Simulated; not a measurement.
**Single-point calculation of Al**

- system: Al (slab, 6 atoms in the cell)
- method: DFT, PBE, norm-conserving pseudopotentials, the program's default files, scalar-relativistic, no spin polarisation

It belongs to a series of runs on one base structure; here: norm-conserving files. Figures and captions count atoms from 1; the log counts them from 0 in places.

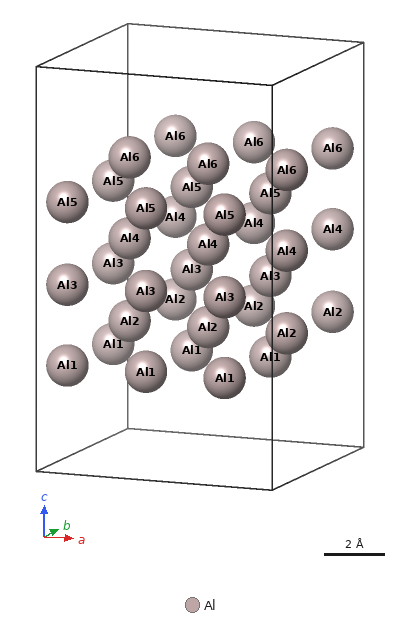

Fig. 1: The input geometry (spheres-only view of the 3 × 2 repeat of the cell, with the vacuum cut short, seen slightly off an axis; atoms are numbered from 1 in the order of the input).

**Input file**
```yaml
crystal:
  lattice:
    - [2.8574853682, 0.0, 0.0]
    - [0.0, 4.041094562, 0.0]
    - [0.0, 0.0, 23.1437]
  atoms:
    - { symbol: Al, position: [0.25, 0.25, 0.3515890114] }
    - { symbol: Al, position: [0.75, 0.75, 0.4064851375] }
    - { symbol: Al, position: [0.25, 0.25, 0.4711659389] }
    - { symbol: Al, position: [0.75, 0.75, 0.528834059] }
    - { symbol: Al, position: [0.25, 0.25, 0.593514863] }
    - { symbol: Al, position: [0.75, 0.75, 0.6484109903] }
kpoints:
  mp_grid: { grid: [13, 9, 1] }
scf:
  occupations: { method: fermi_dirac, width: 0.08 }
hamiltonian:
  xc: pbe
  pseudopotentials: { kind: nc }
output:
  forces: true
  stress: true
  eigenvalues: true
efield:
  axis: 3
  amplitude: 0
  dipole_correction: true
```

Run on 2 threads of Intel Xeon (Granite Rapids), 64 GiB of memory available, shared host.

Run as:
```bash
dft run input.yaml --threads 2 --pin off --max-ram 4096MiB --backend cpu --events-out ev --progress --plain --runs-dir out
```

**The program's output**
```
Engine: dft, x86_64-unknown-linux-gnu
Pseudopotentials: kind: nc
Pseudopotential: Al, nc, valence charge 3, recommended cutoff 544.227725 eV (normal), Al.nc.paw
Functional definition: PBE
  parameter kappa = 0.804
  parameter beta = 0.06672455060314922
  exchange = pbe_x(kappa = kappa, mu = beta*pi^2/3)
  correlation = pbe_c(beta = beta)
Crystal: 6 atoms, lattice volume = 267.249 Å³
Basis set: ecut = 544.227725 eV, 7765 PW (Γ), exchange–correlation on 48×64×360 points (8 copies of the dense FFT grid, shifted against one another)
Bands: 15, of which v1, the nominal top of the filled ones, is band 9 counted from 1 (8 counted from 0)
Symmetry: 4 space group operations
k-points: 35 of 117
Non-local potential: Al, projectors of the file, l = 0: 2, l = 1: 2, l = 2: 2
Initial density: superposition of atomic densities (neutral atoms: chi_scale 0, normalization atom)
Initial wavefunctions: pseudopotential atomic-orbital guess
Functional: x = pbe(κ = 0.804, μ = 0.2195149727645171), c = pbe(β = 0.06672455060314922)
SCF iter   1: F=—  HF=-1003.428024 eV  |F-HF|=—  |Δ(HF+E_count)|=         —  Δρ=1.84e-2  dr2=8.62e0  ethr=3.10e-3  p=0.000 e·Å  D=3.19e-14 V/Å  ΔV_dip=-0.00 eV  dr2_dipole=3.74e-7  V_vac-E_F(+/−)=6.45/6.45 eV  ⟨swp⟩=8.8  Hψ=4376  notcnv=0
efield: sawtooth ramp at fractional position 0.9500 (placed from the atoms, in the widest stretch of the axis that holds none; the zero of the levels goes with the place), width 0.1000; the density the first Hamiltonian is built on has a dipole p = 0.000 e·Å; the dipole correction subtracts the counter field D = 3.19e-14 V/Å, which shifts the + side's vacuum level by -0.00 eV against the − side's; the planar-averaged density in the ramp window peaks in size at 9.7e-9 e/Å³
preconditioner: auto → LDOS  [metal: Δε(μ)=0.023 eV  Ē_g=6.582 eV  σ=0.080 eV  W_gap=0.07  n_scr=22 (ndim 8)  ℏωp=9.6 eV  f_vac=0.484  D(μ)=2.64/eV (n_scr^D=8)  β→1.0]
SCF iter   2: F=—  HF=-1002.271805 eV  |F-HF|=—  |Δ(HF+E_count)|=    1.16e0  Δρ=3.67e-3  dr2=5.15e-2  ethr=3.10e-3  p=0.000 e·Å  D=1.79e-5 V/Å  ΔV_dip=-0.00 eV  dr2_dipole=1.56e-6  V_vac-E_F(+/−)=3.76/3.76 eV  ⟨swp⟩=3.4  Hψ=1320  notcnv=0  defer=5
SCF iter   3: F=—  HF=-1002.264393 eV  |F-HF|=—  |Δ(HF+E_count)|=   7.41e-3  Δρ=9.45e-4  dr2=2.70e-3  ethr=2.86e-4  p=0.000 e·Å  D=7.24e-7 V/Å  ΔV_dip=-0.00 eV  dr2_dipole=4.43e-8  V_vac-E_F(+/−)=3.87/3.87 eV  ⟨swp⟩=2.8  Hψ=1047  notcnv=0  defer=8
SCF iter   4: F=—  HF=-1002.264147 eV  |F-HF|=—  |Δ(HF+E_count)|=   2.46e-4  Δρ=1.21e-4  dr2=5.97e-5  ethr=1.50e-5  p=0.000 e·Å  D=5.47e-7 V/Å  ΔV_dip=-0.00 eV  dr2_dipole=1.04e-9  V_vac-E_F(+/−)=3.87/3.87 eV  ⟨swp⟩=2.3  Hψ=772  notcnv=0  defer=8
SCF iter   5: F=—  HF=-1002.264248 eV  |F-HF|=—  |Δ(HF+E_count)|=   1.01e-4  Δρ=1.22e-5  dr2=7.65e-7  ethr=3.32e-7  p=-0.000 e·Å  D=-8.35e-8 V/Å  ΔV_dip=0.00 eV  dr2_dipole=4.47e-12  V_vac-E_F(+/−)=3.87/3.87 eV  ⟨swp⟩=2.7  Hψ=940  notcnv=0  defer=8
SCF iter   6: F=-1002.264248 eV  HF=-1002.264248 eV  |F-HF|=5.73e-10  |Δ(HF+E_count)|=   4.22e-7  Δρ=1.99e-6  dr2=1.74e-8  ethr=5.56e-10  p=-0.000 e·Å  D=-7.94e-8 V/Å  ΔV_dip=0.00 eV  dr2_dipole=2.18e-13  V_vac-E_F(+/−)=3.87/3.87 eV  ⟨swp⟩=12.9  Hψ=3744  notcnv=0
SCF 1 converged in 6 iterations: F = -1002.264248 eV  dr2 = 1.74e-8
```

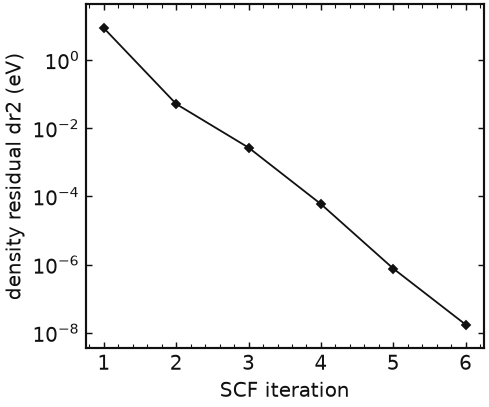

Fig. 2: Convergence of the self-consistent field: density residual dr2 against the SCF iteration. The residual falls at every step.

```
SCF converged after 6 iterations
Free energy (F): -1002.264248 eV
Harris-Foulkes:  -1002.264248 eV  (|F-HF|=5.73e-10)
Internal energy: -1002.199856 eV  (E = F + TS)
E sigma→0 (E₀):  -1002.232052 eV
Entropy (-TS):   -0.064392 eV (-10.732 meV/atom)
Fermi energy:    0.565973 eV
Dipole field:    D = 0.000000 V/Å  (p = 0.000001 e·Å, saw-weighted, corrected)
Work function:   Φ+ = 3.8717 eV   Φ− = 3.8717 eV
Levels:          The Fermi level and band energies are counted from a zero that moves with the ramp; work functions are not
--- Per-component energies (eV) ---
  E_band       = -66.028962
  E_kinetic    = 135.915971
  E_local      = -3907.267173  (includes V_loc(G=0)·N_el)
  E_nonlocal   = 70.254404
  E_hartree    = 1905.094352
  E_xc         = -801.370201
  E_vxc        = -175.122235  (∫ρ·V_xc dr)
  E_efield     = 0.000000  (sawtooth field / dipole correction)
  E_vefield    = 0.000000  (∫n·V_field dr)
  E_ewald      = 1595.172791
  E_smearing   = -0.064392  (= −TS)
  E_closure    = -0.000000  (closes the sum)
  Σ components = -1002.264248   (vs F -1002.264248, Δ=0.00e0)
--- Forces (eV/Å), atoms counted from 1 ---
  atom   1  Al     0.00000000    -0.00000000    -0.00330520
  atom   2  Al     0.00000000     0.00000000     0.00134285
  atom   3  Al     0.00000000     0.00000000     0.00192264
  atom   4  Al     0.00000000    -0.00000000    -0.00192210
  atom   5  Al     0.00000000    -0.00000000    -0.00134293
  atom   6  Al     0.00000000     0.00000000     0.00330466
  max |Σ_I F_I| component: 8.17e-8 eV/Å
--- Stress (GPa, compression-positive) ---
       -0.013830       0.000000      -0.000000
        0.000000      -0.071808      -0.000000
       -0.000000      -0.000000       0.008446
  P = ⅓ Tr σ = -0.0257 GPa (-0.257 kbar)
--- Band table (eV; the first three rows and the last of 35) ---
  k-point 0: bands = ["-10.2967", "-9.0567", "-7.0574", "-4.4607", "-2.1278", "-1.9591", "-0.9969", "-0.7288", "0.4455", "0.5489", "0.8671", "2.8157", "2.9710", "3.6245", "4.2949"]
  k-point 1: bands = ["-10.1852", "-8.9469", "-6.9511", "-4.3721", "-3.3537", "-2.2278", "-1.8117", "-0.3513", "0.7034", "0.7606", "1.8866", "2.4631", "3.1657", "3.9433", "4.4153"]
  k-point 2: bands = ["-9.8514", "-8.6184", "-6.6362", "-4.9588", "-4.0318", "-3.7115", "-1.7567", "-1.6224", "0.9572", "1.0955", "2.8360", "3.3423", "3.8341", "4.0719", "4.7757"]
  k-point 34: bands = ["-4.7777", "-3.8759", "-3.6074", "-3.3589", "-2.7284", "-2.5350", "-2.2345", "-1.5125", "-1.3942", "-0.9372", "0.0930", "0.6886", "1.0386", "1.7447", "2.2776"]
```

**Key numbers**

| quantity | value |
| --- | --- |
| outcome | converged |
| electrons treated | 18 |
| free energy | −1002.2642 eV |
| Fermi energy | 0.566 eV |
| largest force (length of the vector) | 0.003 eV/Å |
| wall time | 4.1 s (CPU time 8 s) |
| peak memory | 0.49 GiB |
